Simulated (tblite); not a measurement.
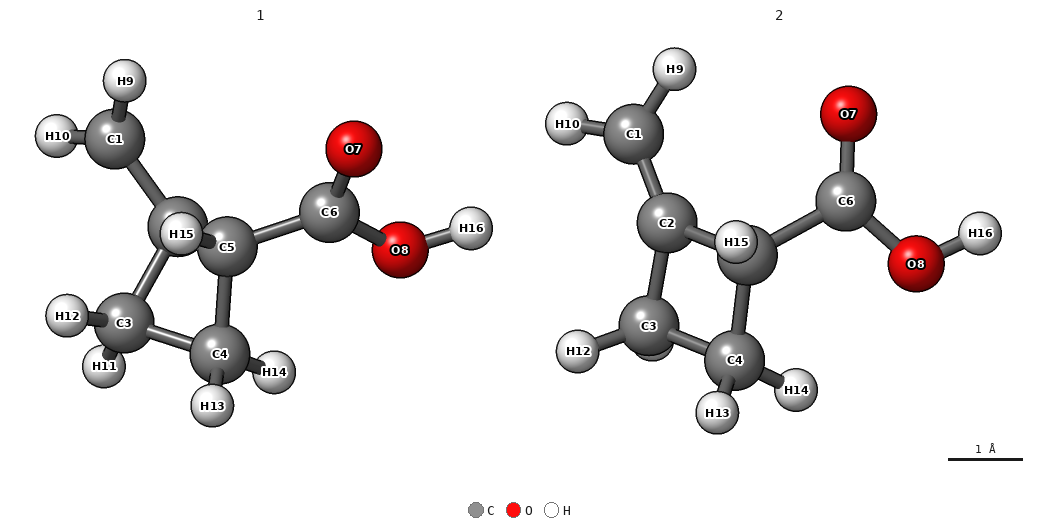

Two geometries of C6H8O2 (charge +1, multiplicity 2), drawn at one scale. One is the start of a relaxation, the other its converged end. The picture is a ball-and-stick view, seen at a tilt.

These are results of GFN2-xTB geometry optimisation, gas phase in tblite 0.8.0, not measurements. 

### Which one is relaxed?

Structure 2 is the relaxed one. After 135 geometry steps the energy has fallen by 312.6 kJ/mol. The atom that moves furthest after the best rigid fit is O7 (1.33 Å). By element the largest moves are O 1.33 Å, H 0.77 Å, C 0.72 Å. Among the contacts that change: C1–C2 1.476 → 1.338 Å, C6–O8 1.402 → 1.300 Å, C6–O7 1.284 → 1.190 Å, C5–C6 1.475 → 1.565 Å. Among the angles between lasting bonds that change: C1–C2–C3 114.4° → 136.1°, C1–C2–C5 112.7° → 132.3°, C6–C5–H15 115.9° → 103.5°. Among other motions, torsion angles change about C5–C6 by about 60°. The run took 0.62 s on 1 thread of Arm Neoverse V2 (shared host).
